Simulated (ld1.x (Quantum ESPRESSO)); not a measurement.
# Pseudopotential generation for Rh: PAW, PBE

Task: generate the file, and judge it by its errors in other configurations, its logarithmic derivatives, its ghosts and its cutoff.

Method: ld1.x (Quantum ESPRESSO) 7.5, PBE, scalar-relativistic.

## (1) Settings

Typed settings, in words:

```json
{"element": "rhodium (Rh, Z = 45)", "type": "PAW", "frozen core": "[Kr]", "valence charge": "9", "reference configuration": "4d6 5s0 5p0 (charge +3)", "partial waves": "5s (bound, empty): rcut 1.65, rcutus 2.15 bohr; 5s channel at -0.75 Ry: rcut 1.65, rcutus 2.15 bohr; 5p (bound, empty): rcut 2.15, rcutus 2.50 bohr; 5p channel at -1.25 Ry: rcut 2.15, rcutus 2.50 bohr; 4d (bound): rcut 1.75, rcutus 2.25 bohr; 4d channel at -1.65 Ry: rcut 1.75, rcutus 2.25 bohr; 4f channel at 0.25 Ry: rcut 1.65, rcutus 2.10 bohr; 4f channel at 2.9 Ry: rcut 1.65, rcutus 2.10 bohr", "local potential": "all-electron potential smoothed inside 1.60 bohr (lloc = -1)", "core correction": "Bessel-smoothed model core inside 2.05 bohr", "augmentation charge": "BG, radius 1.75 bohr"}
```

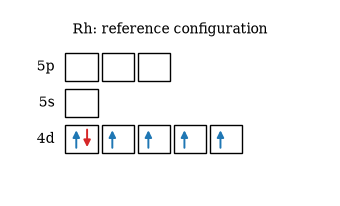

The outer shells as boxes. The arrows follow Hund's rule for the drawing; the calculation itself is spin-unpolarised.

## (2) Generation

The input, Rh.in:

```
 &input
   title='Rh', zed=45., rel=1, dft='PBE', iswitch=3,
   config='[Kr] 4d6 4f-2 5s0 5p0',
   nld=4, rlderiv=2.70, eminld=-5.0, emaxld=5.0, deld=0.02
 /
 &inputp
   pseudotype=3, lpaw=.true., tm=.true., lloc=-1, rcloc=1.60,
   nlcc=.true., new_core_ps=.true., rcore=2.05,
   which_augfun='BG', rmatch_augfun=1.75,
   file_pseudopw='Rh.UPF', file_wfcaegen='ae.wfc', file_wfcncgen='nc.wfc', file_beta='beta', file_chi='chi', file_wfcusgen='us.wfc'
 /
8
5S  1  0   0.00   0.00  1.65  2.15  0.0
5S  1  0   0.00  -0.75  1.65  2.15  0.0
5P  2  1   0.00   0.00  2.15  2.50  0.0
5P  2  1   0.00  -1.25  2.15  2.50  0.0
4D  3  2   6.00   0.00  1.75  2.25  0.0
4D  3  2   0.00  -1.65  1.75  2.25  0.0
4F  4  3  -2.00   0.25  1.65  2.10  0.0
4F  4  3  -2.00   2.90  1.65  2.10  0.0
 &test
   configts(1)='4d6 5s0 5p0'
 /
```

Launch:

```console
$ ld1.x < Rh.in > Rh.out
```

What the program wrote to Rh.out (without the banner and most projector matrices):

```text
     Program LD1 v.7.5
     --------------------------- All-electron run ----------------------------

     Rh
     scalar relativistic calculation

     atomic number is 45.00
     dft =PBE   lsd =0 sic =0 latt =0  beta=0.20 tr2=1.0E-14
     Exchange-correlation= PBE
                           (   1   4   3   4   0   0   0)
     mesh =1233 r(mesh) =  98.82371 a.u. xmin = -7.00 dx = 0.01250
     1 Ry =  13.60569312 eV, c = 137.03599908

     n l     nl                  e(Ry)          e(Ha)          e(eV)
     1 0     1S 1( 2.00)     -1696.0419      -848.0210    -23075.8260
     2 0     2S 1( 2.00)      -248.2161      -124.1081     -3377.1521
     2 1     2P 1( 6.00)      -222.7293      -111.3647     -3030.3870
     3 0     3S 1( 2.00)       -46.5795       -23.2898      -633.7465
     3 1     3P 1( 6.00)       -38.2008       -19.1004      -519.7486
     4 0     4S 1( 2.00)        -8.7124        -4.3562      -118.5378
     4 1     4P 1( 6.00)        -6.3263        -3.1631       -86.0737
     3 2     3D 1(10.00)       -24.8079       -12.4039      -337.5286
     4 2     4D 1( 6.00)        -2.9040        -1.4520       -39.5112
     5 0     5S 1( 0.00)        -2.1818        -1.0909       -29.6848
     5 1     5P 1( 0.00)        -1.6633        -0.8317       -22.6309

     final scf error:  4.0E-15 reached in  28 iterations

     Etot =   -9563.865762 Ry,   -4781.932881 Ha, -130123.022630 eV

     Ekin =    9905.272101 Ry,    4952.636050 Ha,  134768.092505 eV
     Encl =  -22973.606246 Ry,  -11486.803123 Ha, -312571.836511 eV
     Eh   =    3779.227466 Ry,    1889.613733 Ha,   51419.009140 eV
     Exc  =    -274.759083 Ry,    -137.379541 Ha,   -3738.287764 eV

     normalization and overlap integrals

     s(1S/1S) =  1.000000  <r> =   0.0326  <r2> =    0.0014  r(max) =   0.0211
     s(2S/2S) =  1.000000  <r> =   0.1419  <r2> =    0.0237  r(max) =   0.1201
     s(2P/2P) =  1.000000  <r> =   0.1237  <r2> =    0.0187  r(max) =   0.0959
     s(3S/3S) =  1.000000  <r> =   0.3906  <r2> =    0.1746  r(max) =   0.3520
     s(3P/3P) =  1.000000  <r> =   0.3904  <r2> =    0.1771  r(max) =   0.3433
     s(4S/4S) =  1.000000  <r> =   0.9727  <r2> =    1.0704  r(max) =   0.8766
     s(4P/4P) =  1.000000  <r> =   1.0641  <r2> =    1.2932  r(max) =   0.9449
     s(3D/3D) =  1.000000  <r> =   0.3703  <r2> =    0.1639  r(max) =   0.2918
     s(4D/4D) =  1.000000  <r> =   1.3683  <r2> =    2.2073  r(max) =   1.1116
     s(5S/5S) =  1.000000  <r> =   2.4602  <r2> =    6.7710  r(max) =   2.2386
     s(5P/5P) =  1.000000  <r> =   2.8593  <r2> =    9.1549  r(max) =   2.6008

     ------------------------ End of All-electron run ------------------------

     --------------------- Generating PAW atomic setup --------------------

      Generating local potential from pseudized AE potential:
      Matching radius rcloc =   1.6000

      Local pseudo, rcloc= 1.597 Estimated cut-off energy=     9.20 Ry

      Computing core charge for nlcc:

       r > 2.05 : true rho core
      Core charge pseudized with two Bessel functions
      Integrated core pseudo-charge :   4.56
      Wfc-us  5S rcutus= 2.156  Estimated cut-off energy=     9.39 Ry
      Wfc-us  5S rcutus= 2.156  Estimated cut-off energy=    11.45 Ry
      Wfc-us  5P rcutus= 2.505  Estimated cut-off energy=    11.81 Ry
      Wfc-us  5P rcutus= 2.505  Estimated cut-off energy=    12.39 Ry
      Wfc-us  4D rcutus= 2.267  Estimated cut-off energy=    23.50 Ry
      Wfc-us  4D rcutus= 2.267  Estimated cut-off energy=    40.51 Ry
      Wfc-us  4F rcutus= 2.103  Estimated cut-off energy=    35.39 Ry
      Wfc-us  4F rcutus= 2.103  Estimated cut-off energy=    59.52 Ry

     Required augmentation: BG   radius:    1.750000
     Message from routine us2paw:
     WARNING: using Bloechl style augmentation functions is not a good idea, as analytical overlap are not implemented in pwscf: use BESSEL or GAUSS instead.
     Message from routine us2paw:
     WARNING: using Bloechl style augmentation functions is not a good idea, as analytical overlap are not implemented in pwscf: use BESSEL or GAUSS instead.
     Message from routine us2paw:
     WARNING: using Bloechl style augmentation functions is not a good idea, as analytical overlap are not implemented in pwscf: use BESSEL or GAUSS instead.
     Message from routine us2paw:
     WARNING: using Bloechl style augmentation functions is not a good idea, as analytical overlap are not implemented in pwscf: use BESSEL or GAUSS instead.
     [... 1 repeated line left out ...]
     WARNING: using Bloechl style augmentation functions is not a good idea, as analytical overlap are not implemented in pwscf: use BESSEL or GAUSS instead.
     [... 1 repeated line left out ...]
     WARNING: using Bloechl style augmentation functions is not a good idea, as analytical overlap are not implemented in pwscf: use BESSEL or GAUSS instead.
     [... 1 repeated line left out ...]
     WARNING: using Bloechl style augmentation functions is not a good idea, as analytical overlap are not implemented in pwscf: use BESSEL or GAUSS instead.
     [... 1 repeated line left out ...]
     WARNING: using Bloechl style augmentation functions is not a good idea, as analytical overlap are not implemented in pwscf: use BESSEL or GAUSS instead.
     [... 1 repeated line left out ...]
     WARNING: using Bloechl style augmentation functions is not a good idea, as analytical overlap are not implemented in pwscf: use BESSEL or GAUSS instead.
     [... 1 repeated line left out ...]
     WARNING: using Bloechl style augmentation functions is not a good idea, as analytical overlap are not implemented in pwscf: use BESSEL or GAUSS instead.
     [... 1 repeated line left out ...]
     WARNING: using Bloechl style augmentation functions is not a good idea, as analytical overlap are not implemented in pwscf: use BESSEL or GAUSS instead.
     [... 1 repeated line left out ...]
     WARNING: using Bloechl style augmentation functions is not a good idea, as analytical overlap are not implemented in pwscf: use BESSEL or GAUSS instead.
     [... 1 repeated line left out ...]
     WARNING: using Bloechl style augmentation functions is not a good idea, as analytical overlap are not implemented in pwscf: use BESSEL or GAUSS instead.
     [... 1 repeated line left out ...]
     WARNING: using Bloechl style augmentation functions is not a good idea, as analytical overlap are not implemented in pwscf: use BESSEL or GAUSS instead.
     [... 1 repeated line left out ...]
     WARNING: using Bloechl style augmentation functions is not a good idea, as analytical overlap are not implemented in pwscf: use BESSEL or GAUSS instead.
     [... 1 repeated line left out ...]
     WARNING: using Bloechl style augmentation functions is not a good idea, as analytical overlap are not implemented in pwscf: use BESSEL or GAUSS instead.
     [... 1 repeated line left out ...]
     WARNING: using Bloechl style augmentation functions is not a good idea, as analytical overlap are not implemented in pwscf: use BESSEL or GAUSS instead.
     [... 1 repeated line left out ...]
     WARNING: using Bloechl style augmentation functions is not a good idea, as analytical overlap are not implemented in pwscf: use BESSEL or GAUSS instead.
     [... 1 repeated line left out ...]
     WARNING: using Bloechl style augmentation functions is not a good idea, as analytical overlap are not implemented in pwscf: use BESSEL or GAUSS instead.
     [... 1 repeated line left out ...]
     WARNING: using Bloechl style augmentation functions is not a good idea, as analytical overlap are not implemented in pwscf: use BESSEL or GAUSS instead.
     [... 1 repeated line left out ...]
     WARNING: using Bloechl style augmentation functions is not a good idea, as analytical overlap are not implemented in pwscf: use BESSEL or GAUSS instead.
     [... 1 repeated line left out ...]
     WARNING: using Bloechl style augmentation functions is not a good idea, as analytical overlap are not implemented in pwscf: use BESSEL or GAUSS instead.
     [... 1 repeated line left out ...]
     WARNING: using Bloechl style augmentation functions is not a good idea, as analytical overlap are not implemented in pwscf: use BESSEL or GAUSS instead.
     [... 1 repeated line left out ...]
     WARNING: using Bloechl style augmentation functions is not a good idea, as analytical overlap are not implemented in pwscf: use BESSEL or GAUSS instead.
     [... 1 repeated line left out ...]
     WARNING: using Bloechl style augmentation functions is not a good idea, as analytical overlap are not implemented in pwscf: use BESSEL or GAUSS instead.
     [... 1 repeated line left out ...]
     WARNING: using Bloechl style augmentation functions is not a good idea, as analytical overlap are not implemented in pwscf: use BESSEL or GAUSS instead.
     [... 1 repeated line left out ...]
     WARNING: using Bloechl style augmentation functions is not a good idea, as analytical overlap are not implemented in pwscf: use BESSEL or GAUSS instead.
     [... 1 repeated line left out ...]
     WARNING: using Bloechl style augmentation functions is not a good idea, as analytical overlap are not implemented in pwscf: use BESSEL or GAUSS instead.
     Gaussians generated with zeta:    10.562500

     Estimated PAW energy = -304.262335 Ryd

     The PAW screened D coefficients
     0.98539     1.00302     0.00000     0.00000     0.00000     0.00000
     0.00000     0.00000
     1.00302     1.01902     0.00000     0.00000     0.00000     0.00000
     0.00000     0.00000
     0.00000     0.00000     0.73007     0.65593     0.00000     0.00000
     0.00000     0.00000
     0.00000     0.00000     0.65593     0.58909     0.00000     0.00000
     0.00000     0.00000
     0.00000     0.00000     0.00000     0.00000    -1.73702    -0.17076
     0.00000     0.00000
     0.00000     0.00000     0.00000     0.00000    -0.17076    -0.25337
     0.00000     0.00000
     0.00000     0.00000     0.00000     0.00000     0.00000     0.00000
    -0.10364    -0.08198
     0.00000     0.00000     0.00000     0.00000     0.00000     0.00000
    -0.08198    -0.84101

     The PAW descreened D coefficients (US)
     0.50149     0.29351     0.00000     0.00000     0.00000     0.00000
     0.00000     0.00000
     0.29351     0.12791     0.00000     0.00000     0.00000     0.00000
     0.00000     0.00000
     0.00000     0.00000    -0.17342    -0.23044     0.00000     0.00000
     0.00000     0.00000
     0.00000     0.00000    -0.23044    -0.26724     0.00000     0.00000
     0.00000     0.00000
     0.00000     0.00000     0.00000     0.00000    10.84542     0.85799
     0.00000     0.00000
     0.00000     0.00000     0.00000     0.00000     0.85799    -8.14082
     0.00000     0.00000
     0.00000     0.00000     0.00000     0.00000     0.00000     0.00000
     1.40842     0.88077
     0.00000     0.00000     0.00000     0.00000     0.00000     0.00000
     0.88077    -1.34026

     ------------------- End of pseudopotential generation -------------------

     [... the all-electron block is printed once more ...]


     Computing logarithmic derivative in   2.68346
     Computing logarithmic derivative in   2.68346
     Computing the partial wave expansion
     R is outside the sphere for l=    0 j= 0.00
     R is outside the sphere for l=    0 j= 0.00
     R is outside the sphere for l=    1 j= 0.00
     R is outside the sphere for l=    1 j= 0.00
     R is outside the sphere for l=    2 j= 0.00
     R is outside the sphere for l=    2 j= 0.00
     R is outside the sphere for l=    3 j= 0.00
     R is outside the sphere for l=    3 j= 0.00

     ---------------------- Testing the pseudopotential ----------------------

     Rh
     scalar relativistic calculation

     atomic number is 45.00   valence charge is  9.00
     dft = SLA  PW   PBX  PBC   lsd =0 sic =0 latt =0  beta=0.20 tr2=1.0E-14
     mesh =1233 r(mesh) =  98.82371 xmin = -7.00 dx = 0.01250

     n l     nl             e AE (Ry)        e PS (Ry)    De AE-PS (Ry)
     3 2     4D   1( 6.00)       -2.90402       -2.90402        0.00000
     1 0     5S   1( 0.00)       -2.18179       -2.18180        0.00000
     2 1     5P   1( 0.00)       -1.66334       -1.66334        0.00000

     eps = 2.0E-15  iter =  4

     Etot =   -9563.865762 Ry,   -4781.932881 Ha, -130123.022630 eV
     Etotps =  -304.262338 Ry,    -152.131169 Ha,   -4139.700006 eV

     Ekin =      90.399062 Ry,      45.199531 Ha,    1229.941898 eV
     Encl =    -143.713790 Ry,     -71.856895 Ha,   -1955.325720 eV
     Ehrt =      23.811468 Ry,      11.905734 Ha,     323.971530 eV
     Ecxc =    -274.759079 Ry,    -137.379540 Ha,   -3738.287714 eV
     (Ecc =      -4.891000 Ry,      -2.445500 Ha,     -66.545449 eV)

     ---------------------- End of pseudopotential test ----------------------
```

Wall time 1.9 s (1 thread of Neoverse-V1, shared host). (Generation and the later configuration tests together.)

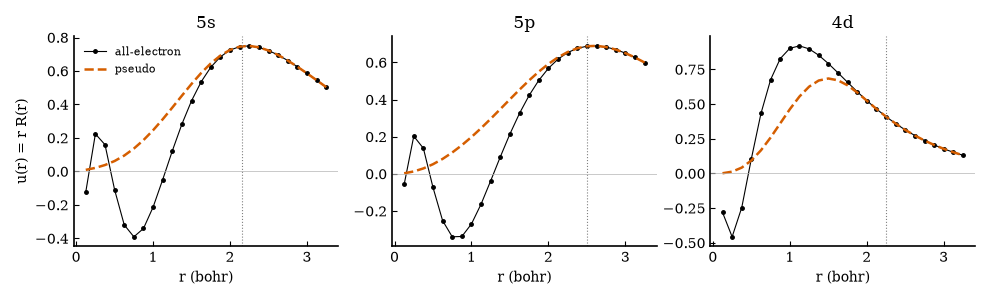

Bound waves of the atom and their pseudo partners (5s, 5p, 4d), with the matching radii dotted. The curves join 26 sampled radii, too few to resolve the innermost nodes.

## (3) Testing the new file in other configurations

The input, Rh.test.in:

```
 &input
   title='Rh', zed=45., rel=1, dft='PBE', iswitch=2,
   config='[Kr] 4d6 4f-2 5s0 5p0'
 /
 &test
   file_pseudo='Rh.UPF', nconf=8,
   configts(1)='4d6 5s0 5p0',
   configts(2)='4d8 5s1 5p0',
   configts(3)='4d8 5s0 5p0',
   configts(4)='4d7 5s0 5p0',
   configts(5)='4d8.5 5s0.5 5p0',
   configts(6)='4d8 5s0.5 5p0',
   configts(7)='4d7 5s1 5p0',
   configts(8)='4d9 5s0 5p0'
 /
```

Launch:

```console
$ ld1.x < Rh.test.in > Rh.test.out
```

Rh.test.out, the pseudopotential blocks, each with the warnings that came before it:

```text
     ---------------------- Testing the pseudopotential ----------------------

     Rh
     scalar relativistic calculation

     atomic number is 45.00   valence charge is  9.00
     dft =SLA  PW   PBX  PBC   lsd =0 sic =0 latt =0  beta=0.20 tr2=1.0E-14
     mesh =1233 r(mesh) =  98.82371 xmin = -7.00 dx = 0.01250

     n l     nl             e AE (Ry)        e PS (Ry)    De AE-PS (Ry)
     3 2     4D   1( 6.00)       -2.90402       -2.90402        0.00000
     1 0     5S   1( 0.00)       -2.18179       -2.18180        0.00000
     2 1     5P   1( 0.00)       -1.66334       -1.66334        0.00000

     eps = 2.0E-15  iter =  4

     Etot =   -9563.865762 Ry,   -4781.932881 Ha, -130123.022630 eV
     Etotps =  -304.262338 Ry,    -152.131169 Ha,   -4139.700006 eV

     Ekin =      90.399062 Ry,      45.199531 Ha,    1229.941898 eV
     Encl =    -143.713790 Ry,     -71.856895 Ha,   -1955.325720 eV
     Ehrt =      23.811468 Ry,      11.905734 Ha,     323.971530 eV
     Ecxc =    -274.759079 Ry,    -137.379540 Ha,   -3738.287714 eV
     (Ecc =      -4.891000 Ry,      -2.445500 Ha,     -66.545449 eV)

     ---------------------- End of pseudopotential test ----------------------

     BEWARE! Errors in PS-KS equations
     Warning: n=1, l=0 expected 0 nodes, found 1
     Warning: n=2, l=1 expected 0 nodes, found 3
     Warning: n=3, l=2 expected 0 nodes, found 1
     ---------------------- Testing the pseudopotential ----------------------

     Rh
     [...]
     n l     nl             e AE (Ry)        e PS (Ry)    De AE-PS (Ry)
     3 2     4D   1( 8.00)       -0.43659       -0.43659        0.00000
     1 0     5S   1( 1.00)       -0.31604       -0.31604        0.00000
     2 1     5P   1( 0.00)       -0.06254       -0.06254        0.00000

     eps = 1.3E-28  iter =  3

     Etot =   -9568.237171 Ry,   -4784.118586 Ha, -130182.498677 eV
     Etotps =  -267.547797 Ry,    -133.773898 Ha,   -3640.173217 eV
     dEtot_ae =      -4.371409 Ry
     dEtot_ps =      36.714542 Ry,   Delta E=     -41.085951 Ry

     [...]
     ---------------------- End of pseudopotential test ----------------------

     BEWARE! Errors in PS-KS equations
     ---------------------- Testing the pseudopotential ----------------------

     Rh
     [...]
     n l     nl             e AE (Ry)        e PS (Ry)    De AE-PS (Ry)
     3 2     4D   1( 8.00)       -0.99835       -0.99835        0.00000
     1 0     5S   1( 0.00)       -0.79233       -0.79233        0.00000
     2 1     5P   1( 0.00)       -0.45522       -0.45522        0.00000

     eps = 1.0E-29  iter =  3

     Etot =   -9567.688836 Ry,   -4783.844418 Ha, -130175.038199 eV
     Etotps =  -271.725839 Ry,    -135.862919 Ha,   -3697.018377 eV
     dEtot_ae =      -3.823074 Ry
     dEtot_ps =      32.536500 Ry,   Delta E=     -36.359573 Ry

     [...]
     ---------------------- End of pseudopotential test ----------------------

     ---------------------- Testing the pseudopotential ----------------------

     Rh
     [...]
     n l     nl             e AE (Ry)        e PS (Ry)    De AE-PS (Ry)
     3 2     4D   1( 7.00)       -1.89203       -1.87397       -0.01806  !
     1 0     5S   1( 0.00)       -1.44603       -1.44393       -0.00210
     2 1     5P   1( 0.00)       -1.01309       -1.01246       -0.00063

     eps = 1.5E-15  iter = 22

     Etot =   -9566.254826 Ry,   -4783.127413 Ha, -130155.527503 eV
     Etotps =  -306.641346 Ry,    -153.320673 Ha,   -4172.068050 eV
     dEtot_ae =      -2.389064 Ry
     dEtot_ps =      -2.379007 Ry,   Delta E=      -0.010057 Ry

     [...]
     ---------------------- End of pseudopotential test ----------------------
```

6 tests gave no usable energy difference (4d8 5s1 5p0; 4d8 5s0 5p0; 4d8.5 5s0.5 5p0; 4d8 5s0.5 5p0; others); the test run stopped with "negative rho".

Excitation and ionisation energies from 4d6 5s0 5p0, with the error of the potential.

```csv
valence configuration,charge,ΔE all-electron (eV),error AE − PS (meV)
4d7 5s0 5p0,+2,-32.505,-137
```

## (4) Does it scatter like the atom?

Taken from the files of the generation run. The phase is arctan(r·u′/u) with u = r·R, unwrapped, with energies in Ry. A pole is an energy at which the radial function vanishes at the test radius. The pseudo phase is shifted by a multiple of π to meet the all-electron one at the reference energy. Levels narrower than the energy grid can be missing from the poles. Where the grid stepped over a known ghost or core level, its pole and its step of π were put in at the level's energy. Left out: d, where the overlap operator is not positive , so their phases aren't trusted. The last column is the largest difference on the grid between −1 and +1 Ry.

| channel | radius (bohr) | reference (Ry) | poles AE | poles PS | window around the reference with phases within 0.05 rad (Ry) | largest difference near zero (rad) |
| --- | --- | --- | --- | --- | --- | --- |
| s | 2.68 | -2.18 | -0.50 | -0.50 | below 2.4 | 0.002 |
| p | 2.68 | -1.66 | 0.70 | -1.81, 0.72 | -1.8 to 4.0 | 0.002 |
| f | 2.68 | 0.25 | 0.79 | 0.79 | the whole range | 0.003 |

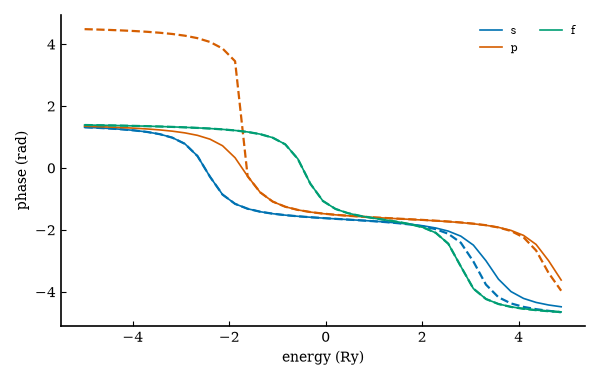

All-electron (solid) and pseudo (dashed) phases against energy.

## (5) Plane-wave convergence, by spherical Bessel functions

A separate test, outside the generator: the pseudo-atom's Hamiltonian at the reference potential is diagonalised in spherical Bessel functions j_l(qr) that vanish at 20 bohr, with q² up to the cutoff.

No cutoffs are read. The overlap operator is not positive in d (lowest eigenvalue -0.641), so the test is not defined there. Ghost test: ghost states, bound below the all-electron valence or empty levels of the same l: s at -105.1 eV, p at -24.7 eV (d not tested).

## (6) Outcome

```
                                                quantity                                         value
                                                 cutoffs                                not determined
                                            bound ghosts               s at -105.13 eV, p at -24.68 eV
                            largest test error (AE − PS)  -137 meV, for 4d7 5s0 5p0 (6 tests unsolved)
largest phase difference near zero energy, channels read                                     0.003 rad
         lowest eigenvalue of the overlap (Bessel basis)                                    -0.641 (d)
```

**Reading.** A bound ghost (s, p) makes it unfit for use: electrons can fall into a state that the atom doesn't have. The overlap operator is not positive definite in d, so a plane-wave run would break down once the basis is large enough. The worst unpolarised test, 4d7 5s0 5p0, is off by 137 meV on 32.5 eV; by total energies transferability rates as poor. The test run broke off, so later configurations gave nothing; the verdict rests on few tests. No cutoffs are read. Near zero energy the phases of the channels with partial waves that could be evaluated agree within 0.003 rad. The pseudo curves have a pole with no partner nearby in the atom's: p at -1.81 Ry. All of this concerns the isolated atom, not yet a solid.
